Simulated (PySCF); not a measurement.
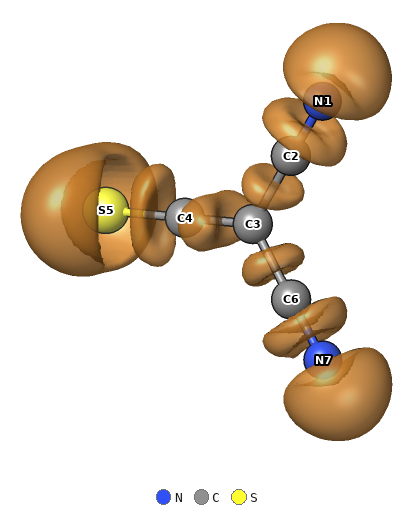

C$_{4}$N$_{2}$S (dicyanothioketene). Isosurface of the ELF at 0.8 (orange), seen at an oblique angle. Core shells and regions of very low density are left out.

Geometry: GFN2-xTB.

Theory: PBE0/def2-SVPD, SCF density, gas phase (PySCF).

| atom | x (Å) | y (Å) | z (Å) |
| --- | --- | --- | --- |
| N | -1.3961 | 2.1406 | 0.0759 |
| C | -0.7626 | 1.1886 | 0.0397 |
| C | 0.0036 | 0.0005 | -0.0036 |
| C | 1.3247 | 0.0269 | -0.0668 |
| S | 2.8620 | 0.0582 | -0.1416 |
| C | -0.7161 | -1.2167 | 0.0238 |
| N | -1.3120 | -2.1931 | 0.0455 |

> What do the ELF domains correspond to?

At this value the surface marks out three regions between bonded C–C atoms (shared pairs), two regions between bonded C–N atoms (shared pairs), one region between bonded C–S atoms (shared pairs), one ring or bowl of non-bonding electrons around S and two lobes on N, pointing away from the bonds (lone pairs).

Values along some short contacts:
C–N (1.14 Å): the ELF peaks at about 0.85 between the atoms; a multiple bond. C–C (1.32 Å): the ELF peaks at about 0.90 between the atoms; a multiple bond.

The TDDFT PBE0/def2-SVPD run behind this (7 atoms in its input) took 11 s on one thread of Arm Neoverse V2, with a peak memory of 0.7 GiB. The host was shared, so the time is rough.
